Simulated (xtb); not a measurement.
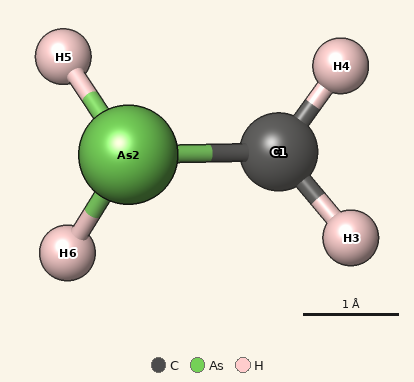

Fig. 1: The input geometry (ball-and-stick view, seen on its broad side; atoms are numbered from 1 in the order of the input).

Geometry relaxation of CH₄As (part 1 of 2)

System: CH₄As, multiplicity 2.
Method: GFN2-xTB (xtb 6.7.1).

Input (mol.xyz):
```
6

C     -0.167470    -0.764160     0.006270
As     0.563370     0.827590     0.388870
H     -0.778710    -1.358130     0.832140
H      0.422000    -1.555970    -0.515450
H      0.707100     1.304300    -1.046160
H     -0.648310     1.606250     0.488330
```

File .CHRG:
```
0
```

File .UHF:
```
1
```

File xcontrol:
```
$opt
   engine=rf
$end
```

Hardware: 1 thread of Intel Xeon @ 2.50GHz (Skylake/Cascade Lake), 189 GiB of memory available, shared host.

Launched with:
```bash
xtb mol.xyz -I xcontrol -o tight --gfn 2 | tee run.log
```

Output:
```
* xtb version 6.7.1
   ID    Z sym.   atoms
    1    6 C      1
    2   33 As     2
    3    1 H      3-6

           -------------------------------------------------
          |                Calculation Setup                |
           -------------------------------------------------

          program call               : xtb mol.xyz -I xcontrol -o tight --gfn 2
          coordinate file            : mol.xyz
          omp threads                :                     1

           -------------------------------------------------
          |                 G F N 2 - x T B                 |
           -------------------------------------------------

      * Hamiltonian:
        H0-scaling (s, p, d)           1.850000    2.230000    2.230000
        zeta-weighting                 0.500000
      * Dispersion:
        s8                             2.700000
        a1                             0.520000
        a2                             5.000000
        s9                             5.000000
      * Repulsion:
        kExp                           1.500000    1.000000
        rExp                           1.000000
      * Coulomb:
        alpha                          2.000000
        third order                    shell-resolved
        anisotropic                    true
        a3                             3.000000
        a5                             4.000000
        cn-shift                       1.200000
        cn-exp                         4.000000
        max-rad                        5.000000

          ...................................................
          :                      SETUP                      :
          :.................................................:
          :  # basis functions                  18          :
          :  # atomic orbitals                  17          :
          :  # shells                            9          :
          :  # electrons                        13          :
          :  max. iterations                   250          :
          :  Hamiltonian                  GFN2-xTB          :
          :  restarted?                      false          :
          :  GBSA solvation                  false          :
          :  PC potential                    false          :
          :  electronic temp.          300.0000000     K    :
          :  accuracy                    1.0000000          :
          :  -> integral cutoff          0.2500000E+02      :
          :  -> integral neglect         0.1000000E-07      :
          :  -> SCF convergence          0.1000000E-05 Eh   :
          :  -> wf. convergence          0.1000000E-03 e    :
          :  Broyden damping             0.4000000          :
          :  net charge                          0          :
          :  unpaired electrons                  1          :
          ...................................................

 iter      E             dE          RMSdq      gap      omega  full diag
   1     -6.4587400 -0.645874E+01  0.879E+00    3.62       0.0  T
   2     -6.4719717 -0.132316E-01  0.296E+00    4.84       1.0  T
   3     -6.4806179 -0.864625E-02  0.336E+00    3.95       1.0  T
   4     -6.4898306 -0.921265E-02  0.523E-01    4.38       1.0  T
   5     -6.4897580  0.725806E-04  0.496E-01    4.45       1.0  T
   6     -6.4898640 -0.106049E-03  0.201E-01    4.38       1.0  T
   7     -6.4899367 -0.726908E-04  0.298E-02    4.40       1.4  T
   8     -6.4899383 -0.154736E-05  0.948E-03    4.40       4.3  T
   9     -6.4899383 -0.374423E-07  0.266E-03    4.40      15.4  T
  10     -6.4899383 -0.137587E-07  0.732E-04    4.40      55.7  T
  11     -6.4899383  0.989413E-10  0.323E-04    4.40     126.2  T

   *** convergence criteria satisfied after 11 iterations ***

         #    Occupation            Energy/Eh            Energy/eV
      -------------------------------------------------------------
         1        2.0000           -0.6103854             -16.6094
         2        2.0000           -0.5538391             -15.0707
         3        2.0000           -0.4739198             -12.8960
         4        2.0000           -0.4492963             -12.2260
         5        2.0000           -0.4322131             -11.7611
         6        2.0000           -0.4215124             -11.4699
         7        1.0000           -0.3300000              -8.9798 (HOMO)
         8                         -0.1683579              -4.5813 (LUMO)
         9                         -0.0985764              -2.6824
        10                         -0.0203074              -0.5526
        11                          0.0585556               1.5934
        12                          0.0851623               2.3174
       ...                                ...                  ...
        17                          0.8484086              23.0864
      -------------------------------------------------------------
                  HL-Gap            0.1616421 Eh            4.3985 eV
             Fermi-level           -0.3124676 Eh           -8.5027 eV

 SCC (total)                   0 d,  0 h,  0 min,  0.010 sec
 SCC setup                      ...        0 min,  0.000 sec (  0.972%)
 Dispersion                     ...        0 min,  0.000 sec (  0.312%)
 classical contributions        ...        0 min,  0.000 sec (  0.165%)
 integral evaluation            ...        0 min,  0.005 sec ( 44.675%)
 iterations                     ...        0 min,  0.003 sec ( 24.764%)
 molecular gradient             ...        0 min,  0.003 sec ( 27.482%)
 printout                       ...        0 min,  0.000 sec (  1.462%)

         :::::::::::::::::::::::::::::::::::::::::::::::::::::
         ::                     SUMMARY                     ::
         :::::::::::::::::::::::::::::::::::::::::::::::::::::
         :: total energy              -6.434468432837 Eh    ::
         :: gradient norm              0.106313664455 Eh/a0 ::
         :: HOMO-LUMO gap              4.398504280947 eV    ::
         ::.................................................::
         :: SCC energy                -6.489938191215 Eh    ::
         :: -> isotropic ES            0.002562638604 Eh    ::
         :: -> anisotropic ES          0.000974591492 Eh    ::
         :: -> anisotropic XC          0.003924722226 Eh    ::
         :: -> dispersion             -0.002194792522 Eh    ::
         :: repulsion energy           0.055469758377 Eh    ::
         :: add. restraining           0.000000000000 Eh    ::
         :: total charge              -0.000000000000 e     ::
         :::::::::::::::::::::::::::::::::::::::::::::::::::::

      -----------------------------------------------------------
     |                   =====================                   |
     |                        A N C O P T                        |
     |                   =====================                   |
     |               Approximate Normal Coordinate               |
     |                Rational Function Optimizer                |
      -----------------------------------------------------------
      -----------------------------------------------------------
     |                   =====================                   |
     |                        A N C O P T                        |
     |                   =====================                   |
     |               Approximate Normal Coordinate               |
     |                Rational Function Optimizer                |
      -----------------------------------------------------------

          ...................................................
          :                      SETUP                      :
          :.................................................:
          :   optimization level             tight          :
          :   max. optcycles                   200          :
          :   ANC micro-cycles                  20          :
          :   degrees of freedom                12          :
          :.................................................:
          :   RF solver                   davidson          :
          :   write xtbopt.log                true          :
          :   linear?                        false          :
          :   energy convergence         0.1000000E-05 Eh   :
          :   grad. convergence          0.8000000E-03 Eh/α :
          :   maxmium RF displ.          1.0000000          :
          :   Hlow (freq-cutoff)         0.1000000E-01      :
          :   Hmax (freq-cutoff)         5.0000000          :
          :   S6 in model hess.         20.0000000          :
          ...................................................

generating ANC from exact Hessian ...
Using Lindh-Hessian (1995)
 Shifting diagonal of input Hessian by    5.7354059718849274E-003
 Lowest  eigenvalues of input Hessian
    0.000000    0.000000    0.000000    0.000000    0.000000    0.000000
    0.010000    0.016653    0.020811    0.025509    0.043431    0.061322
    0.086832    0.400404    0.432512    0.551425    0.831655    1.083456
 Highest eigenvalues
    0.086832    0.400404    0.432512    0.551425    0.831655    1.083456

........................................................................
.............................. CYCLE    1 ..............................
........................................................................

 iter      E             dE          RMSdq      gap      omega  full diag
   1     -6.4899383 -0.648994E+01  0.305E-05    4.40       0.0  T
   2     -6.4899383 -0.107114E-11  0.339E-05    4.40    1205.3  T
   3     -6.4899383 -0.561329E-12  0.209E-05    4.40    1953.7  T
     SCC iter.                  ...        0 min,  0.004 sec
     gradient                   ...        0 min,  0.001 sec
 * total energy  :    -6.4344684 Eh     change       -0.2091260E-09 Eh
   gradient norm :     0.1063135 Eh/α   predicted     0.0000000E+00 (-100.00%)
   displ. norm   :     0.2595547 α      lambda       -0.1449288E-01
   maximum displ.:     0.1715574 α      in ANC's #3, #5, #6, ...

........................................................................
.............................. CYCLE    2 ..............................
........................................................................

 iter      E             dE          RMSdq      gap      omega  full diag
   1     -6.4982257 -0.649823E+01  0.762E-01    4.54       0.0  T
   2     -6.4982951 -0.693534E-04  0.460E-01    4.48       1.0  T
   3     -6.4982367  0.583353E-04  0.313E-01    4.56       1.0  T
   4     -6.4983399 -0.103124E-03  0.594E-02    4.51       1.0  T
   5     -6.4983433 -0.341364E-05  0.174E-02    4.52       2.4  T
   6     -6.4983433 -0.327321E-07  0.553E-03    4.52       7.4  T
   7     -6.4983433 -0.482214E-08  0.535E-04    4.52      76.4  T
   8     -6.4983433 -0.113681E-09  0.213E-04    4.52     191.8  T
     SCC iter.                  ...        0 min,  0.001 sec
     gradient                   ...        0 min,  0.004 sec
 * total energy  :    -6.4435583 Eh     change       -0.9089827E-02 Eh
   gradient norm :     0.0403364 Eh/α   predicted    -0.7734623E-02 ( -14.91%)
   displ. norm   :     0.2167418 α      lambda       -0.4859619E-02
   maximum displ.:     0.1425758 α      in ANC's #4, #3, #5, ...

........................................................................
.............................. CYCLE    3 ..............................
........................................................................

 iter      E             dE          RMSdq      gap      omega  full diag
   1     -6.5070260 -0.650703E+01  0.112E+00    4.33       0.0  T
   2     -6.5070561 -0.301259E-04  0.775E-01    4.39       1.0  T
   3     -6.5068557  0.200460E-03  0.335E-01    4.33       1.0  T
   4     -6.5070790 -0.223297E-03  0.686E-02    4.40       1.0  T
   5     -6.5070812 -0.224994E-05  0.128E-02    4.40       3.2  T
   6     -6.5070812 -0.288002E-07  0.378E-03    4.40      10.8  T
   7     -6.5070812 -0.102583E-08  0.143E-03    4.40      28.5  T
   8     -6.5070812 -0.301367E-09  0.324E-04    4.40     125.9  T
   9     -6.5070812 -0.628635E-10  0.287E-05    4.40    1423.4  T
     SCC iter.                  ...        0 min,  0.002 sec
     gradient                   ...        0 min,  0.004 sec
 * total energy  :    -6.4446561 Eh     change       -0.1097808E-02 Eh
   gradient norm :     0.0233592 Eh/α   predicted    -0.2543954E-02 ( 131.73%)
   displ. norm   :     0.1069075 α      lambda       -0.1401602E-02
   maximum displ.:     0.0694619 α      in ANC's #3, #5, #1, ...

........................................................................
.............................. CYCLE    4 ..............................
........................................................................

 iter      E             dE          RMSdq      gap      omega  full diag
   1     -6.5027917 -0.650279E+01  0.436E-01    4.44       0.0  T
   2     -6.5027945 -0.282398E-05  0.284E-01    4.42       1.0  T
   3     -6.5027893  0.526918E-05  0.602E-02    4.43       1.0  T
   4     -6.5027955 -0.624716E-05  0.308E-02    4.42       1.3  T
   5     -6.5027962 -0.631890E-06  0.447E-03    4.42       9.1  T
   6     -6.5027962 -0.763662E-09  0.158E-03    4.42      25.9  T
   7     -6.5027962 -0.606969E-09  0.454E-04    4.42      89.9  T
   8     -6.5027962 -0.616920E-10  0.174E-04    4.42     234.6  T
     SCC iter.                  ...        0 min,  0.001 sec
     gradient                   ...        0 min,  0.001 sec
 * total energy  :    -6.4452707 Eh     change       -0.6146268E-03 Eh
   gradient norm :     0.0041846 Eh/α   predicted    -0.7088120E-03 (  15.32%)
   displ. norm   :     0.0338190 α      lambda       -0.5203724E-04
   maximum displ.:     0.0230301 α      in ANC's #4, #1, #7, ...

........................................................................
.............................. CYCLE    5 ..............................
........................................................................

 iter      E             dE          RMSdq      gap      omega  full diag
   1     -6.5034164 -0.650342E+01  0.812E-02    4.45       0.0  T
   2     -6.5034168 -0.387754E-06  0.481E-02    4.44       1.0  T
   3     -6.5034159  0.854452E-06  0.368E-02    4.45       1.1  T
   4     -6.5034174 -0.145100E-05  0.752E-03    4.44       5.4  T
   5     -6.5034174 -0.268079E-07  0.689E-04    4.44      59.3  T
   6     -6.5034174 -0.878098E-10  0.541E-04    4.44      75.5  T
     SCC iter.                  ...        0 min,  0.001 sec
     gradient                   ...        0 min,  0.001 sec
 * total energy  :    -6.4452868 Eh     change       -0.1608096E-04 Eh
   gradient norm :     0.0013426 Eh/α   predicted    -0.2604773E-04 (  61.98%)
   displ. norm   :     0.0210519 α      lambda       -0.1110649E-04
   maximum displ.:     0.0143716 α      in ANC's #3, #4, #1, ...

........................................................................
.............................. CYCLE    6 ..............................
........................................................................
```

Run time: the xtb run behind this (6 atoms in its input) took 0.28 s of wall time on one thread of Intel Xeon at 2.5 GHz (Skylake/Cascade Lake). The machine was shared, so the time is rough.
